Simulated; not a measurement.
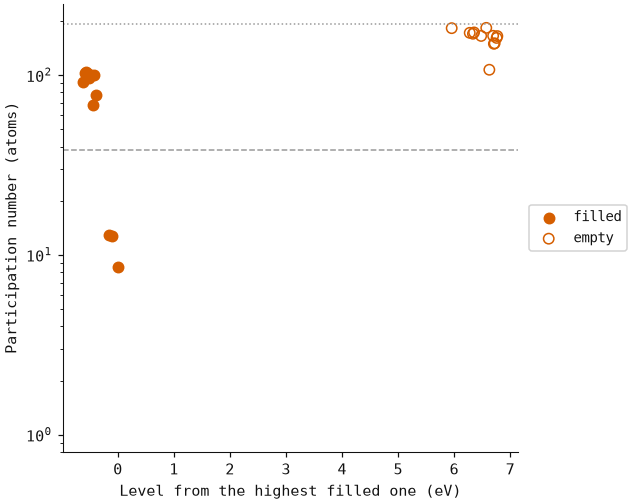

What does the plot show?

Levels near the gap of a 192-atom cell against the number of atoms over which each spreads (dotted: all atoms; dashed: a fifth of them). Host AlN with Mg on a site of Al. System: Al95N96Mg (defect cell), 192 atoms in the cell, cell charge −1 e. DFT, HSE06, PAW, plane waves, one k point, (0.25, 0.25, 0.25), 420 eV cutoff.

3 of the 24 levels shown spread over less than a fifth of the cell: −0.16 eV (filled, over about 13 atoms, mostly N), −0.11 eV (filled, over about 13 atoms, mostly N) and 0.00 eV (filled, over about 9 atoms, mostly N). The lowest empty level lies 5.96 eV above the highest filled one.

One k point in a finite cell, so levels carry errors of tenths of an eV.

The HSE06 single point behind this (192 atoms in its input) took 2.2 min of wall time on one NVIDIA GB300 GPU, with 8 threads of Arm Neoverse V2. The host was shared, and the program was a development build.
